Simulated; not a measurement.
# H₂O− (doublet): trial inputs and their diagnosis at angle H2–O1–H3 = 90.6°

2 inputs are run for H₂O− (doublet) as typed; the log has to tell whether the result can be used and what must change.

Program: an electronic-structure code, Gaussian basis. Level of theory: the settings change from run to run. These are calculated values, not measurements.

**1. What is computed**

The geometry derives from a PBE0/def2-TZVPD stationary point (not a proven minimum). One angle is set to the value named; bond lengths are kept.

3 atoms, charge -1, spin multiplicity 2.

Atoms are counted from 1 here; the program's logs count them from 0.

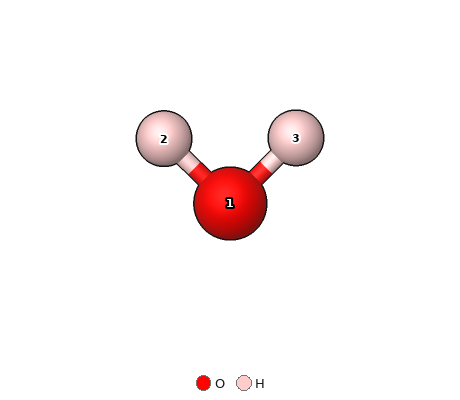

The structure; oxygen red, hydrogen pink; atoms are numbered from 1 in the order of the file.

**2. Attempt 1**

Input file in.yaml:

```yaml
crystal:
  periodic: [false, false, false]
  atoms:
    - {symbol: O, position_ang: [0.000000, -0.076921, 0.000000]}
    - {symbol: H, position_ang: [0.000000, 0.610494, 0.694651]}
    - {symbol: H, position_ang: [0.000000, 0.610494, -0.694651]}
basis:
  gaussian: {orbitals: def2-SVP}
total_charge: -1
magnetization: {spin_polarized: false, initial_magnetization: 2}
correlation: {method: ccsd, electrons: outside_noble_gas}
accuracy: high
output: {forces: true}
```

Launch:

```
dft run in.yaml --threads 1 --pin off --events-out ev --progress --plain --max-ram 2393MiB
```

What it wrote:

```text
Error: a molecule whose nuclei and cores have a total charge of 10 cannot have a net charge of -1 together with 2 unpaired electrons
```

Run time: 0.03 s. Hardware: 1 thread of Intel Xeon 6975P-C, shared host.

**Diagnosis.** The run was refused. The number of unpaired electrons doesn't fit the electron count. To mend it, make charge and initial_magnetization agree.

**3. Attempt 2**

Input file in.yaml:

```yaml
crystal:
  periodic: [false, false, false]
  atoms:
    - {symbol: O, position_ang: [0.000000, -0.076921, 0.000000]}
    - {symbol: H, position_ang: [0.000000, 0.610494, 0.694651]}
    - {symbol: H, position_ang: [0.000000, 0.610494, -0.694651]}
basis:
  gaussian: {orbitals: "6-31G*", fitting: {mean_field: def2-universal-jkfit}}
total_charge: -1
magnetization: {spin_polarized: false, initial_magnetization: 1}
correlation: {method: sc_nevpt2, electrons: all}
scf: {lower_state_search: off}
```

Launched as before.

What it wrote:

```text
Error: this correlation method needs an active space: name one as the reference
```

Run time: 0.03 s. Hardware: 1 thread of Intel Xeon 6975P-C, shared host.

**Diagnosis.** The run was refused. This method needs an active space and has none. Fix: add an active_space block.

**4. Summary**

| attempt | level | ended | cause | time |
| --- | --- | --- | --- | --- |
| 1 | CCSD on ROHF/def2-SVP | refused | the number of unpaired electrons doesn't fit the electron count | 0.03 s |
| 2 | 'sc_nevpt2'/6-31G* | refused | this method needs an active space and has none | 0.03 s |

2 refused.
